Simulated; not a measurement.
## NH3 on Nb(110), ontop start, 2x2 cell: photoemission fingerprints

Wanted: core-level shifts and unfolded surface bands for NH3 on Nb(110), ontop start, 2x2 cell.

Program: an electronic-structure code. Level of theory: DFT, PBE, plane-wave PAW, default files, scalar-relativistic. Results are calculated unless marked as measured.

**1. The starting structure**

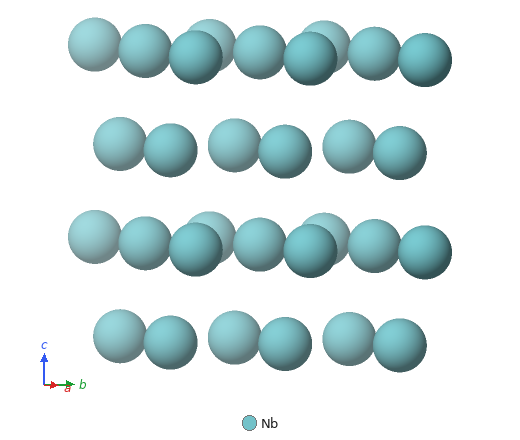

The cell as given, from the side, with the c axis up (niobium teal). 2×2×1 cells are drawn. Some periodic images of atoms are drawn too.

The cell holds 4 atoms: 4 Nb. Cell: a = 3.310 Å, b = 2.867 Å, c = 22.022 Å, α = 90.0°, β = 90.0°, γ = 54.7°. It derives from Nb. Vacuum lies along c.

**2. The clean face**

The clean face is the reference for what the added atoms change.

input.yaml reads:

```yaml
crystal:
  lattice:
    - [3.31, 0.0, 0.0]
    - [1.655, 2.3405234457, 0.0]
    - [0.0, 0.0, 22.0215703372]
  atoms:
    - { symbol: Nb, position: [0.0, 0.0, 0.659424833] }
    - { symbol: Nb, position: [0.5, 0.0, 0.553141611] }
    - { symbol: Nb, position: [0.0, 0.0, 0.446858389] }
    - { symbol: Nb, position: [0.5, 0.0, 0.340575167] }
kpoints:
  mp_grid: { grid: [16, 16, 1] }
scf:
  occupations: { method: fermi_dirac, width: 0.05 }
  n_extra_bands: 12
hamiltonian:
  xc: pbe
  pseudopotentials: { kind: paw }
output:
  forces: true
  write_potential: true
  volumetric_format: []
  dos:
    projected: true
    de: 0.05
    e_range: [-30, 12]
    method: { smearing: { sigma: 0.1, scheme: gaussian } }
efield:
  axis: 3
  dipole_correction: true
relax:
  f_tol: 0.03
  max_steps: 50
  constraints: [{ sites: [2, 3] }]
```

Launch:

```console
> dft run input.yaml --threads 4 --pin off --max-ram 20480MiB --backend cpu --events-out ev --progress --plain --runs-dir out
```

Numbers of over 12 decimals in the logs are rounded to 6 here.

Output:

```text
scf.n_extra_bands = 12 over 26 filled bands (N_el = 52.0): the run solves 38 bands
Engine: dft, aarch64-unknown-linux-gnu
Pseudopotentials: kind: paw
Pseudopotential: Nb, paw, valence charge 13, recommended cutoff 420 eV (normal), Nb.paw
Functional definition: PBE
  parameter kappa = 0.804
  parameter beta = 0.066725
  exchange = pbe_x(kappa = kappa, mu = beta*pi^2/3)
  correlation = pbe_c(beta = beta)
Crystal: 4 atoms, lattice volume = 170.604 Å³
Basis set: ecut = 420 eV, 3347 PW (Γ), exchange–correlation on 48×40×300 points (8 copies of the dense FFT grid, shifted against one another)
Bands: 38, of which v1, the nominal top of the filled ones, is band 26 counted from 1 (25 counted from 0)
Symmetry: 4 space group operations
k-points: 73 of 256
Non-local potential: Nb, projectors of the file, l = 0: 3, l = 1: 2, l = 2: 2, l = 3: 1
PAW form: soft (Blöchl's): semilocal exchange-correlation on the pseudo side does not see the compensation charge
PAW one-centre angular grid: Nb, 590 points (default); XC on 64 Gauss nodes
Initial density: superposition of atomic densities (neutral atoms: chi_scale 0, normalization atom), corrected by the library's trained network
Initial wavefunctions: pseudopotential atomic-orbital guess
Functional: x = pbe(κ = 0.804, μ = 0.219515), c = pbe(β = 0.066725)
SCF iter   1: F=—  HF=-18207.215434 eV  |F-HF|=—  |Δ(HF+E_count)|=         —  Δρ=1.05e-2  dr2=3.48e0  ethr=1.77e-3  p=0.000 e·Å  D=1.42e-13 V/Å  ΔV_dip=-0.00 eV  dr2_dipole=2.90e-6  V_vac-E_F(+/−)=4.88/4.88 eV  ⟨swp⟩=7.4  Hψ=11995  notcnv=0  defer=36
efield: sawtooth ramp at fractional position 0.9500 (placed from the atoms, in the widest stretch of the axis that holds none; the zero of the levels goes with the place), width 0.1000; the density the first Hamiltonian is built on has a dipole p = 0.000 e·Å; the dipole correction subtracts the counter field D = 1.42e-13 V/Å, which shifts the + side's vacuum level by -0.00 eV against the − side's; the planar-averaged density in the ramp window peaks in size at 2.9e-5 e/Å³
preconditioner: auto → LDOS  [metal: Δε(μ)=0.003 eV  Ē_g=4.469 eV  σ=0.050 eV  W_gap=0.01  n_scr=14 (ndim 8)  ℏωp=12.7 eV  f_vac=0.492  D(μ)=4.91/eV (n_scr^D=16)  β→1.0]
SCF iter   2: F=—  HF=-18207.107963 eV  |F-HF|=—  |Δ(HF+E_count)|=   1.07e-1  Δρ=3.13e-3  dr2=1.68e-1  ethr=1.77e-3  p=-0.000 e·Å  D=-4.61e-7 V/Å  ΔV_dip=0.00 eV  dr2_dipole=1.10e-6  V_vac-E_F(+/−)=4.48/4.48 eV  ⟨swp⟩=1.9  Hψ=3644  notcnv=0  defer=169
SCF iter   3: F=—  HF=-18207.104219 eV  |F-HF|=—  |Δ(HF+E_count)|=   3.74e-3  Δρ=7.89e-4  dr2=1.03e-2  ethr=3.22e-4  p=-0.000 e·Å  D=-2.34e-6 V/Å  ΔV_dip=0.00 eV  dr2_dipole=1.98e-7  V_vac-E_F(+/−)=4.55/4.55 eV  ⟨swp⟩=2.0  Hψ=3087  notcnv=0  defer=239
SCF iter   4: F=—  HF=-18207.103559 eV  |F-HF|=—  |Δ(HF+E_count)|=   6.59e-4  Δρ=1.85e-4  dr2=1.20e-4  ethr=1.97e-5  p=0.000 e·Å  D=6.87e-7 V/Å  ΔV_dip=-0.00 eV  dr2_dipole=3.00e-9  V_vac-E_F(+/−)=4.53/4.53 eV  ⟨swp⟩=2.0  Hψ=3257  notcnv=0  defer=240
iter 5 did not close the SCF: its close was put off for the readings that it lacked (scf_convergence_deferred on its scf_iter line)
SCF iter   5: F=-18207.103558 eV  HF=-18207.103557 eV  |F-HF|=1.06e-6  |Δ(HF+E_count)|=   2.18e-6  Δρ=3.83e-5  dr2=4.32e-6  ethr=2.30e-7  p=0.000 e·Å  D=3.82e-7 V/Å  ΔV_dip=-0.00 eV  dr2_dipole=1.73e-10  V_vac-E_F(+/−)=4.53/4.53 eV  ⟨swp⟩=2.0  Hψ=3462  notcnv=0  defer=238
SCF iter   6: F=-18207.103560 eV  HF=-18207.103561 eV  |F-HF|=5.83e-7  |Δ(HF+E_count)|=   3.66e-6  Δρ=1.23e-5  dr2=1.02e-6  ethr=8.30e-9  p=0.000 e·Å  D=2.54e-7 V/Å  ΔV_dip=-0.00 eV  dr2_dipole=8.08e-13  V_vac-E_F(+/−)=4.53/4.53 eV  ⟨swp⟩=13.8  Hψ=23618  notcnv=0
SCF 1 converged in 6 iterations: F = -18207.103560 eV  dr2 = 1.02e-6
  greatest PAW one-centre occupation: 0.998 electrons in one spin orbital (limit 2), on the Nb atom at site 1 (counted from 0), in its partial waves of l = 0
relax step   1: F+E_penalty+E_count = -18207.10356019 eV  Δ(F+E_penalty+E_count) = +0.000e0 eV  max|allowed force component| = 4.081e-1 eV/Å  Δτ_max = 0.0000 Å  (6 SCF iters, dr2 threshold 2.25e-5 eV, accepted)
Initial density: handed on by an earlier stage of this run
Initial wavefunctions: those handed on with the density
iter 1 solved again at ethr=1.91e-3 eV; its pass at ethr=3.10e-3 eV (dr2=9.96e-1 eV) is discarded
SCF iter   1: F=—  HF=-18207.172204 eV  |F-HF|=—  |Δ(HF+E_count)|=         —  Δρ=1.13e-2  dr2=9.46e-1  ethr=1.91e-3  p=0.000 e·Å  D=2.23e-7 V/Å  ΔV_dip=-0.00 eV  dr2_dipole=9.20e-3  V_vac-E_F(+/−)=4.57/4.57 eV  ⟨swp⟩=1.0  Hψ=10262  notcnv=0  defer=191
efield: sawtooth ramp at fractional position 0.9500 (handed on by an earlier solve), width 0.1000; the density the first Hamiltonian is built on has a dipole p = 0.000 e·Å; the dipole correction subtracts the counter field D = 2.23e-7 V/Å, which shifts the + side's vacuum level by -0.00 eV against the − side's; the planar-averaged density in the ramp window peaks in size at 8.9e-6 e/Å³
preconditioner: auto → LDOS  [metal: Δε(μ)=0.016 eV  Ē_g=4.562 eV  σ=0.050 eV  W_gap=0.08  n_scr=14 (ndim 8)  ℏωp=12.7 eV  f_vac=0.498  D(μ)=4.79/eV (n_scr^D=14)  β→1.0]
SCF iter   2: F=—  HF=-18207.121773 eV  |F-HF|=—  |Δ(HF+E_count)|=   5.04e-2  Δρ=5.05e-3  dr2=1.87e-1  ethr=1.82e-3  p=0.012 e·Å  D=1.24e-2 V/Å  ΔV_dip=-0.27 eV  dr2_dipole=1.62e-3  V_vac-E_F(+/−)=4.26/4.53 eV  ⟨swp⟩=2.2  Hψ=3834  notcnv=0  defer=194
SCF iter   3: F=—  HF=-18207.107788 eV  |F-HF|=—  |Δ(HF+E_count)|=   1.40e-2  Δρ=1.83e-3  dr2=2.53e-2  ethr=3.59e-4  p=0.005 e·Å  D=4.81e-3 V/Å  ΔV_dip=-0.11 eV  dr2_dipole=1.66e-3  V_vac-E_F(+/−)=4.44/4.55 eV  ⟨swp⟩=2.8  Hψ=4238  notcnv=0  defer=235
SCF iter   4: F=—  HF=-18207.104446 eV  |F-HF|=—  |Δ(HF+E_count)|=   3.34e-3  Δρ=3.85e-4  dr2=5.27e-4  ethr=4.86e-5  p=0.005 e·Å  D=5.75e-3 V/Å  ΔV_dip=-0.13 eV  dr2_dipole=1.27e-5  V_vac-E_F(+/−)=4.42/4.54 eV  ⟨swp⟩=2.4  Hψ=4315  notcnv=0  defer=248
SCF iter   5: F=—  HF=-18207.104356 eV  |F-HF|=—  |Δ(HF+E_count)|=   8.96e-5  Δρ=1.10e-4  dr2=3.97e-5  ethr=1.01e-6  p=0.005 e·Å  D=5.71e-3 V/Å  ΔV_dip=-0.13 eV  dr2_dipole=2.86e-6  V_vac-E_F(+/−)=4.42/4.54 eV  ⟨swp⟩=2.5  Hψ=3863  notcnv=0  defer=249
SCF iter   6: F=-18207.104366 eV  HF=-18207.104372 eV  |F-HF|=5.31e-6  |Δ(HF+E_count)|=   1.54e-5  Δρ=3.19e-5  dr2=6.20e-6  ethr=2.00e-8  p=0.005 e·Å  D=5.53e-3 V/Å  ΔV_dip=-0.12 eV  dr2_dipole=2.10e-6  V_vac-E_F(+/−)=4.42/4.54 eV  ⟨swp⟩=17.6  Hψ=24617  notcnv=0
SCF 2 converged in 6 iterations: F = -18207.104366 eV  dr2 = 6.20e-6
  Residual-converged pass: ⟨swp⟩=1.0  Hψ=3066  notcnv=0  max |occ|·‖R‖ = 7.0e-9 eV (tolerance 1.0e-8 eV)  dr2=6.20e-6  dr2_onsite=3.36e-8  max |Δocc| = 3.9e-10
relax step   2: F+E_penalty+E_count = -18207.10436625 eV  Δ(F+E_penalty+E_count) = -8.061e-4 eV  max|allowed force component| = 5.159e-1 eV/Å  Δτ_max = 0.1926 Å  (6 SCF iters, dr2 threshold 1.04e-5 eV, accepted)
iter 1 solved again at ethr=4.84e-4 eV; its pass at ethr=3.10e-3 eV (dr2=2.52e-1 eV) is discarded
SCF iter   1: F=—  HF=-18207.143813 eV  |F-HF|=—  |Δ(HF+E_count)|=         —  Δρ=5.45e-3  dr2=2.55e-1  ethr=4.84e-4  p=0.005 e·Å  D=5.53e-3 V/Å  ΔV_dip=-0.12 eV  dr2_dipole=3.56e-3  V_vac-E_F(+/−)=4.40/4.52 eV  ⟨swp⟩=1.5  Hψ=9172  notcnv=0  defer=232
efield: sawtooth ramp at fractional position 0.9500 (handed on by an earlier solve), width 0.1000; the density the first Hamiltonian is built on has a dipole p = 0.005 e·Å; the dipole correction subtracts the counter field D = 5.53e-3 V/Å, which shifts the + side's vacuum level by -0.12 eV against the − side's; the planar-averaged density in the ramp window peaks in size at 6.3e-6 e/Å³
preconditioner: auto → LDOS  [metal: Δε(μ)=0.012 eV  Ē_g=4.486 eV  σ=0.050 eV  W_gap=0.06  n_scr=14 (ndim 8)  ℏωp=12.7 eV  f_vac=0.494  D(μ)=5.45/eV (n_scr^D=36)  β→1.0]
SCF iter   2: F=—  HF=-18207.130359 eV  |F-HF|=—  |Δ(HF+E_count)|=   1.35e-2  Δρ=1.94e-3  dr2=1.78e-2  ethr=4.84e-4  p=-0.000 e·Å  D=-1.48e-4 V/Å  ΔV_dip=0.00 eV  dr2_dipole=6.94e-6  V_vac-E_F(+/−)=4.55/4.55 eV  ⟨swp⟩=2.2  Hψ=3440  notcnv=0  defer=232
SCF iter   3: F=—  HF=-18207.129131 eV  |F-HF|=—  |Δ(HF+E_count)|=   1.23e-3  Δρ=9.44e-4  dr2=7.11e-3  ethr=3.42e-5  p=0.003 e·Å  D=3.26e-3 V/Å  ΔV_dip=-0.07 eV  dr2_dipole=8.46e-4  V_vac-E_F(+/−)=4.46/4.54 eV  ⟨swp⟩=3.3  Hψ=5442  notcnv=0  defer=234
SCF iter   4: F=—  HF=-18207.128123 eV  |F-HF|=—  |Δ(HF+E_count)|=   1.01e-3  Δρ=2.94e-4  dr2=6.74e-4  ethr=1.37e-5  p=0.003 e·Å  D=2.72e-3 V/Å  ΔV_dip=-0.06 eV  dr2_dipole=9.12e-5  V_vac-E_F(+/−)=4.48/4.54 eV  ⟨swp⟩=1.9  Hψ=3340  notcnv=0  defer=235
SCF iter   5: F=—  HF=-18207.128085 eV  |F-HF|=—  |Δ(HF+E_count)|=   3.77e-5  Δρ=5.31e-5  dr2=2.83e-5  ethr=1.30e-6  p=0.002 e·Å  D=2.55e-3 V/Å  ΔV_dip=-0.06 eV  dr2_dipole=5.80e-6  V_vac-E_F(+/−)=4.48/4.54 eV  ⟨swp⟩=2.1  Hψ=3300  notcnv=0  defer=235
SCF iter   6: F=-18207.128085 eV  HF=-18207.128086 eV  |F-HF|=8.02e-7  |Δ(HF+E_count)|=   5.49e-7  Δρ=1.38e-5  dr2=1.02e-6  ethr=3.20e-8  p=0.002 e·Å  D=2.60e-3 V/Å  ΔV_dip=-0.06 eV  dr2_dipole=3.11e-7  V_vac-E_F(+/−)=4.48/4.54 eV  ⟨swp⟩=16.8  Hψ=23309  notcnv=0
SCF 3 converged in 6 iterations: F = -18207.128085 eV  dr2 = 1.02e-6
relax step   3: F+E_penalty+E_count = -18207.12808502 eV  Δ(F+E_penalty+E_count) = -2.372e-2 eV  max|allowed force component| = 1.889e-2 eV/Å  Δτ_max = 0.0912 Å  (6 SCF iters, dr2 threshold 1.66e-5 eV, accepted)
iter 1 solved again at ethr=1.95e-9 eV; its pass at ethr=3.10e-3 eV (dr2=1.01e-6 eV) is discarded
SCF iter   1: F=—  HF=-18207.128060 eV  |F-HF|=—  |Δ(HF+E_count)|=         —  Δρ=1.38e-5  dr2=1.01e-6  ethr=1.95e-9  p=0.002 e·Å  D=2.60e-3 V/Å  ΔV_dip=-0.06 eV  dr2_dipole=3.09e-7  V_vac-E_F(+/−)=4.48/4.54 eV  ⟨swp⟩=1.0  Hψ=7300  notcnv=0
efield: sawtooth ramp at fractional position 0.9500 (handed on by an earlier solve), width 0.1000; the density the first Hamiltonian is built on has a dipole p = 0.002 e·Å; the dipole correction subtracts the counter field D = 2.60e-3 V/Å, which shifts the + side's vacuum level by -0.06 eV against the − side's; the planar-averaged density in the ramp window peaks in size at 6.4e-6 e/Å³
preconditioner: auto → LDOS  [metal: Δε(μ)=0.029 eV  Ē_g=4.486 eV  σ=0.050 eV  W_gap=0.14  n_scr=14 (ndim 8)  ℏωp=12.7 eV  f_vac=0.494  D(μ)=5.21/eV (n_scr^D=28)  β→1.0]
SCF iter   2: F=—  HF=-18207.128086 eV  |F-HF|=—  |Δ(HF+E_count)|=   2.62e-5  Δρ=9.92e-6  dr2=6.48e-7  ethr=1.95e-9  p=0.002 e·Å  D=2.60e-3 V/Å  ΔV_dip=-0.06 eV  dr2_dipole=8.67e-8  V_vac-E_F(+/−)=4.48/4.54 eV  ⟨swp⟩=2.3  Hψ=4093  notcnv=0
SCF iter   3: F=-18207.128086 eV  HF=-18207.128086 eV  |F-HF|=5.06e-8  |Δ(HF+E_count)|=   3.89e-8  Δρ=2.74e-6  dr2=5.69e-8  ethr=1.92e-10  p=0.002 e·Å  D=2.62e-3 V/Å  ΔV_dip=-0.06 eV  dr2_dipole=2.22e-8  V_vac-E_F(+/−)=4.48/4.54 eV  ⟨swp⟩=9.7  Hψ=19780  notcnv=0
SCF 4 converged in 3 iterations: F = -18207.128086 eV  dr2 = 5.69e-8
relax step   4: F+E_penalty+E_count = -18207.12808600 eV  Δ(F+E_penalty+E_count) = -9.778e-7 eV  max|allowed force component| = 1.875e-2 eV/Å  Δτ_max = 0.0000 Å  (3 SCF iters, accepted)
NSCF: frozen V_eff on 73 k-points
the band table was solved once a step of the walk had ended and its energy, with any forces and stress, was formed, with the checks that follow a solve (14236 applications of the Hamiltonian). They found nothing against the state; the energy, forces and stress were not computed again (output.eigenvalues in the input reference)
WARN: The output density's exchange-correlation potential varies sharply where the density is thin. Do not read a vacuum level from v_tot or v_xc, or from such a field of the output density. On a cell that repeats whose density bears no net charge and no dipole along the vacuum's axis use v_es (v_loc + v_h of the components); under efield.dipole_correction with no amplitude use v_es + v_field, which holds any externa [...]
SCF converged after 3 iterations
Free energy (F): -18207.128086 eV
Harris-Foulkes:  -18207.128086 eV  (|F-HF|=5.06e-8)
Internal energy: -18207.084410 eV  (E = F + TS)
E sigma→0 (E₀):  -18207.106248 eV
Entropy (-TS):   -0.043676 eV (-10.919 meV/atom)
Fermi energy:    5.103069 eV
Dipole field:    D = 0.002408 V/Å  (p = 0.002270 e·Å, saw-weighted, corrected)
Work function:   Φ+ = 4.4815 eV   Φ− = 4.5345 eV
Levels:          The Fermi level and band energies are counted from a zero that moves with the ramp; work functions are not
--- Per-component energies (eV) ---
  E_band       = -934.143979
  E_kinetic    = 1574.491829
  E_local      = -42885.475537  (includes V_loc(G=0)·N_el)
  E_nonlocal   = 481.648018
  E_hartree    = 20586.978722
  E_xc         = -699.150896
  E_vxc        = -847.723706  (∫ρ·V_xc dr)
  E_paw        = -12293.976255  (= ΣΔE_a)
  E_vpaw       = -431.038016  (= ΣTr[D̂ρ^β])
  E_aug_tail   = 0.000026  (compensation charges beyond the density's cutoff)
  E_efield     = 0.000003  (sawtooth field / dipole correction)
  E_vefield    = 0.002798  (∫n·V_field dr)
  E_ewald      = 15028.399680
  E_smearing   = -0.043676  (= −TS)
  E_closure    = 0.000000  (closes the sum)
  Σ components = -18207.128086   (vs F -18207.128086, Δ=0.00e0)
--- Forces (eV/Å), atoms counted from 1 ---
  atom   1  Nb     0.00000000     0.00000000     0.01341341
  atom   2  Nb     0.00000000    -0.00000000    -0.01874591
  atom   3  Nb     0.00000000    -0.00000000    -0.44294193
  atom   4  Nb     0.00000000     0.00000000     0.44835743
  max |Σ_I F_I| component: 8.30e-5 eV/Å
--- Band table (eV; the first three rows and the last of 73) ---
  k-point 0: bands = [... 22 lower, 4.5642, 4.6255, 4.7963, 5.1996, 5.3026, 5.6885, 5.7676, 6.8096, ... 8 higher]
  k-point 1: bands = [... 22 lower, 4.6241, 4.7066, 4.8528, 5.2880, 5.3458, 5.5984, 5.6077, 6.3471, ... 8 higher]
  k-point 2: bands = [... 22 lower, 4.5666, 4.9256, 5.0520, 5.1626, 5.2192, 5.4645, 5.5752, 5.7569, ... 8 higher]
  k-point 72: bands = [... 22 lower, 3.9948, 4.4507, 4.5160, 4.5972, 5.1601, 5.1754, 5.3398, 6.8803, ... 8 higher]
--- Relaxed structure (4 steps of the walk, 4 accepted, 0 SCFs on fresh bases) ---
  F+E_penalty+E_count = -18207.12808600 eV   max|allowed force component| = 1.875e-2 eV/Å
  atoms:
    - { symbol: Nb, position: [1.2027485303337891e-18, -2.4054970606675782e-18, 0.654819] }
    - { symbol: Nb, position: [0.5, 2.8929772554593465e-19, 0.553696] }
    - { symbol: Nb, position: [0.0, 0.0, 0.446858389] }
    - { symbol: Nb, position: [0.5, 0.0, 0.340575167] }
```

The job ended after 36 s (4 threads of Arm Neoverse V1, shared host; peak memory 0.74 GiB).

Relaxation path:

| step | energy less that of the first step (eV) | largest force component (eV/Å) |
| --- | --- | --- |
| 1 | 0.0000 | 0.4081 |
| 2 | -0.0008 | 0.5159 |
| 3 | -0.0245 | 0.0189 |
| 4 | -0.0245 | 0.0187 |

The run keeps the 4 symmetry operations that it works with, so distortions that break them were not tested.

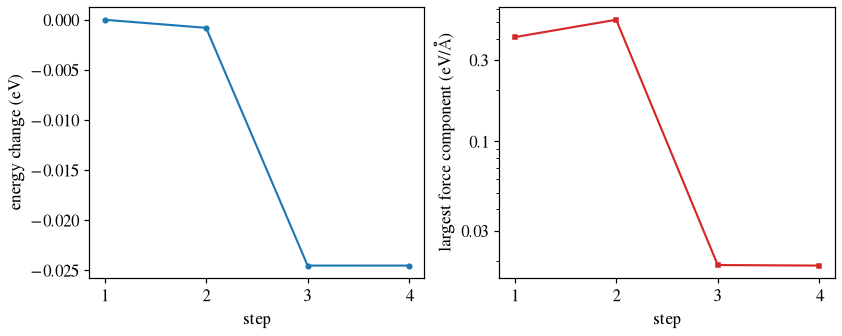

Energy and largest force along the relaxation.

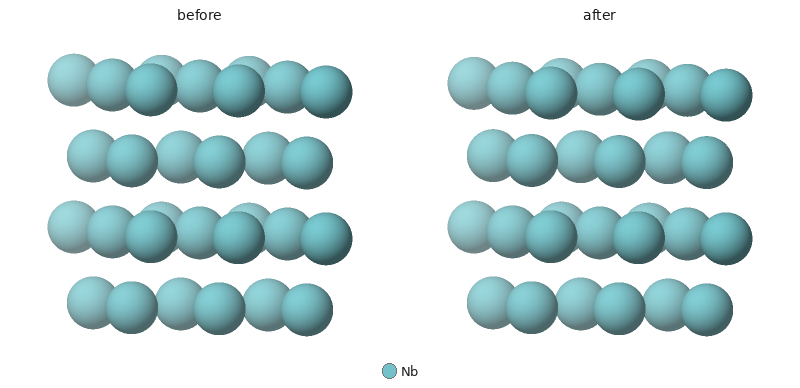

The structure before and after the relaxation, drawn at the same scale.

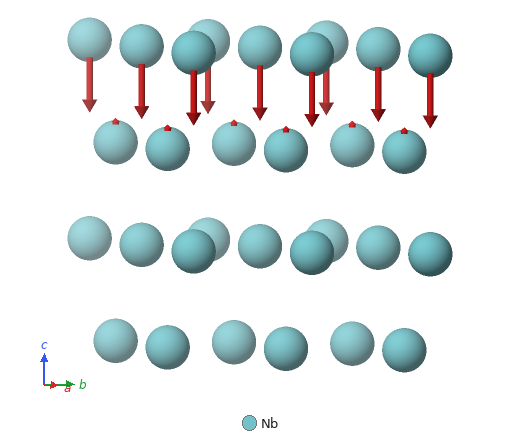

Displacements in the relaxation, exaggerated; the longest in the cell stands for 0.10 Å. 2×2×1 cells are drawn. Some periodic images of atoms are drawn too.

The atoms that moved most (Å):

| atom | dx | dy | dz | length |
| --- | --- | --- | --- | --- |
| Nb1 | 0.000 | 0.000 | -0.101 | 0.101 |
| Nb2 | 0.000 | 0.000 | 0.012 | 0.012 |

The relaxed structure:

```cif
data_structure
_symmetry_space_group_name_H-M 'P 1'
_symmetry_Int_Tables_number 1
_cell_length_a 3.3100
_cell_length_b 2.8665
_cell_length_c 22.0216
_cell_angle_alpha 90.000
_cell_angle_beta 90.000
_cell_angle_gamma 54.736
_cell_volume 170.60
loop_
_atom_site_label
_atom_site_type_symbol
_atom_site_fract_x
_atom_site_fract_y
_atom_site_fract_z
_atom_site_occupancy
Nb1 Nb 0.00000 0.00000 0.65482 1
Nb2 Nb 0.50000 0.00000 0.55370 1
Nb3 Nb 0.00000 0.00000 0.44686 1
Nb4 Nb 0.50000 0.00000 0.34058 1
```

This step gave:

```
free energy                                    : -18207.1281 eV
energy at zero smearing                        : -18207.1062 eV
smearing term TS                               : 0.04368 eV
Fermi energy                                   : 5.103 eV
symmetry operations                            : 4
zero of energy                                 : Fermi level
share of occupied states in no projected shell : 0.0074 of the occupied states in the window
DOS at the Fermi level                         : 5.204 states/eV/cell
work function, upper face                      : 4.479 eV
work function, lower face                      : 4.537 eV
```

Simulated valence spectra by photon energy, shown to 13 eV, since a deeper line would dwarf them at some energies; the 100 % can be that line's tail at the edge; this run's widths, added to any smearing of the DOS itself: Gaussian 0.2 eV, Lorentzian 0.1 eV. The intensity by binding energy, zero at the Fermi level; values in % of the maximum within 13 eV:

| binding energy (eV) | 21.2 eV | 100 eV | 1486.7 eV | 8047.8 eV |
| --- | --- | --- | --- | --- |
| 0 | 35.1 | 37.3 | 36.0 | 42.2 |
| 2 | 45.5 | 47.1 | 46.3 | 49.5 |
| 4 | 2.79 | 7.41 | 5.14 | 27.3 |
| 6 | 0.233 | 0.328 | 0.286 | 0.728 |
| 8 | 0.0992 | 0.122 | 0.116 | 0.216 |
| 10 | 0.0557 | 0.0715 | 0.0703 | 0.139 |
| 12 | - | 0.0504 | 0.0515 | 0.117 |

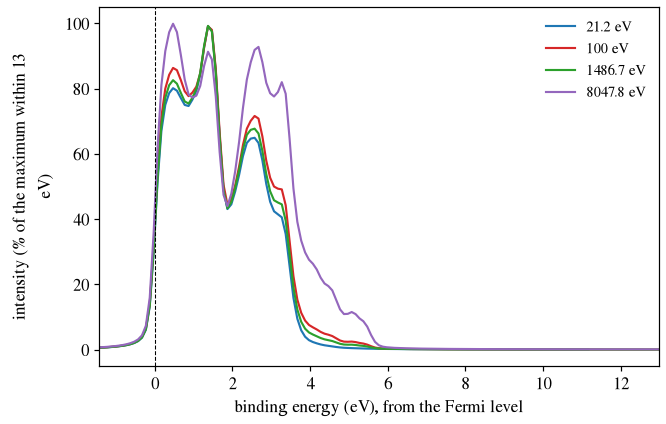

Intensity against binding energy.

Maxima picked by a test of local sharpness, so broad peaks and shoulders can be missing; peaks within 0.45 eV of a curve's cut are left out. Valence peaks, by row:

| photon energy (eV) | binding energy (eV) | height (% of the maximum within 13 eV) | main shell | its share (%) |
| --- | --- | --- | --- | --- |
| 21.2 | 2.55 | 65 | Nb 4d | 99.88 |
| 21.2 | 1.4 | 100 | Nb 4d | 99.96 |
| 21.2 | 0.5 | 80.27 | Nb 4d | 99.88 |
| 100 | 2.6 | 71.91 | Nb 4d | 89.68 |
| 100 | 1.4 | 100 | Nb 4d | 98.39 |
| 100 | 0.5 | 86.59 | Nb 4d | 92.5 |
| 1487 | 2.55 | 67.77 | Nb 4d | 94.58 |
| 1487 | 1.4 | 100 | Nb 4d | 99.12 |
| 1487 | 0.5 | 82.69 | Nb 4d | 95.94 |
| 8048 | 5.1 | 11.6 | Nb 5s | 96.02 |
| 8048 | 3.3 | 82.43 | Nb 5s | 59.45 |
| 8048 | 2.65 | 93.29 | Nb 4d | 56.92 |
| 8048 | 1.4 | 91.72 | Nb 4d | 91.28 |
| 8048 | 0.5 | 100 | Nb 4d | 67.08 |

(Continued in part 2 of 4.)

[Logs are printed without paths, hosts, clocks, repeated set-up lines and the standing remarks that a program may print on its own settings, such as how far it seeks lower states.]

[Hosts, paths, dates, database ids (printed as entryN), source tags and the programs' standing remarks are cut or masked in the printed files.]

[Maps of the electrostatic potential energy from the program leave out the sawtooth potential of an applied field or a dipole correction, so their vacuum need not be flat; work functions include it.]
